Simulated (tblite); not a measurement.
BSiNH2ClF: polarizability calculation

System: BSiNH2ClF.
Method: GFN1-xTB, R-SCC (tblite 0.8.0).

The geometry comes from this level: PBE0-D4/def2-TZVP.

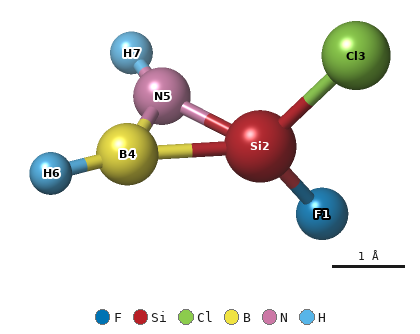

**Figure 1.** The structure (ball-and-stick view, seen at a tilt; atoms are numbered from 1 in the order of the input). Bond lengths as drawn: B–H 1.19 Å, B–N 1.40 Å, B–Si 1.90 Å, Cl–Si 2.04 Å, F–Si 1.59 Å, H–N 1.01 Å and N–Si 1.72 Å.

Input file (run.py):
```python
# GFN1-xTB finite-field polarizability
import json
import numpy as np
from tblite.interface import Calculator
from tblite.library import ffi
from tblite.interface import symbols_to_numbers

symbols = list(map(str, np.loadtxt("geom.xyz", skiprows=2, usecols=0, dtype=str, ndmin=1)))
numbers = np.array(symbols_to_numbers(symbols))
positions = np.loadtxt("geom.xyz", skiprows=2, usecols=(1, 2, 3), ndmin=2) / 0.529177210903

def dipole(field):
    calc = Calculator("GFN1-xTB", numbers, positions, charge=0, uhf=0)
    calc.set("verbosity", 0)
    calc.set("accuracy", 0.01)
    calc.add("electric-field", ffi.new("double[3]", list(field)))
    return calc.singlepoint()

F = 0.001  # field step, atomic units
wfn = dipole([0.0, 0.0, 0.0])
alpha = np.array([(dipole(F * v).get('dipole') - dipole(-F * v).get('dipole')) / (2 * F) for v in np.eye(3)])
print(f"E = {wfn.get('energy'):.8f} Eh")
print("polarizability tensor (bohr^3)")
for row in alpha:
    print("".join(f"{v:12.4f}" for v in row))
w = np.linalg.eigvalsh((alpha + alpha.T) / 2)
print("principal values", np.round(w, 3), " isotropic %.3f" % w.mean())
out = {k: np.asarray(wfn.get(k)).tolist() for k in ("energy", "gradient", "charges", "dipole", "orbital-energies", "orbital-occupations")}
out.update(symbols=symbols, positions=(positions * 0.529177210903).tolist(), alpha=alpha.tolist())
json.dump(out, open("results.json", "w"))
```

File geom.xyz:
```
7
start geometry
F     -0.412200    -2.179200    -0.210300
Si    -0.003600    -0.782500     0.428000
Cl     1.448800    -1.240300     1.779600
B     -0.771300     0.907300     0.039600
N      0.347500     0.475500    -0.686800
H     -1.454900     1.876800     0.033100
H      0.906900     0.874400    -1.428900
```

Machine: 1 thread of Intel Xeon @ 2.70GHz, 189 GiB of memory available, shared host.

Command:
```bash
python run.py
```

Log:
```
E = -17.05442903 Eh
polarizability tensor (bohr^3)
     55.5843     -7.7616      8.9089
     -7.7615     58.0020     -9.9218
      8.9087     -9.9217     56.3822
principal values [46.532 48.963 74.473]  isotropic 56.656
```

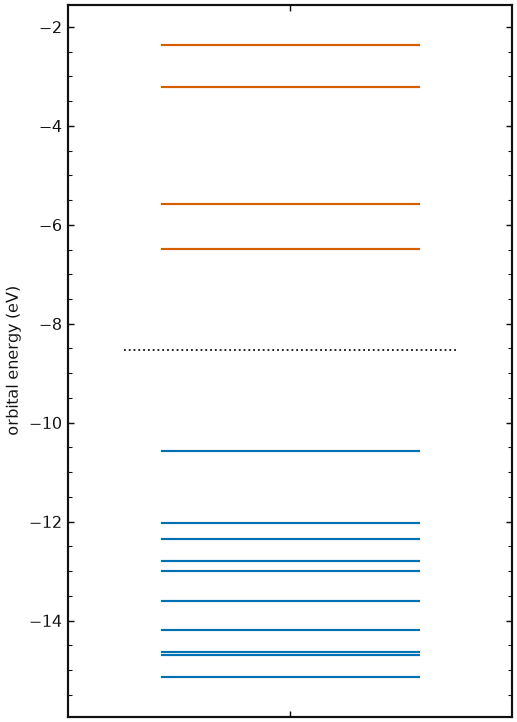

**Figure 2.** Orbital energies near the frontier; the dotted line parts filled from empty levels, and levels within 0.02 eV of each other stand side by side. Highest filled −10.57 eV, lowest empty −6.49 eV, 4.08 eV apart.

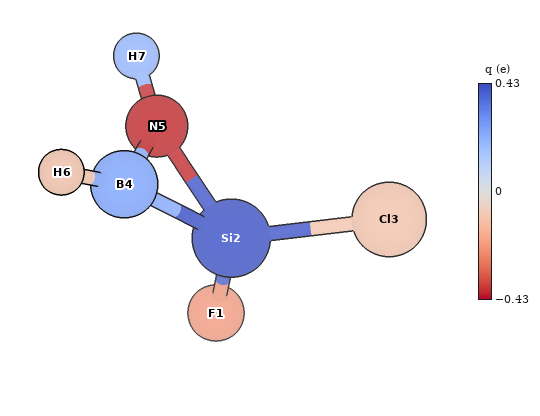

**Figure 3.** Mulliken charges, as the colour of each atom (ball-and-stick view, seen at a tilt; atoms are numbered from 1 in the order of the input). By element: F −0.24, Si +0.41, Cl −0.10, B +0.21, N −0.39 and H −0.09 to +0.20 e.

Results in brief:

| quantity | value |
| --- | --- |
| outcome | converged |
| total energy | −17.054429 hartree |
| basis functions | 34 |
| largest force | 2.561 eV/Å |
| HOMO | −10.57 eV |
| LUMO | −6.49 eV |
| dipole moment | 2.18 D |
| peak memory | 0.068 GiB |

Cost: the tblite run behind this (7 atoms in its input) needed 0.31 s (wall time) on one thread of Intel Xeon at 2.7 GHz. The machine was shared with other jobs, which can slow a run.
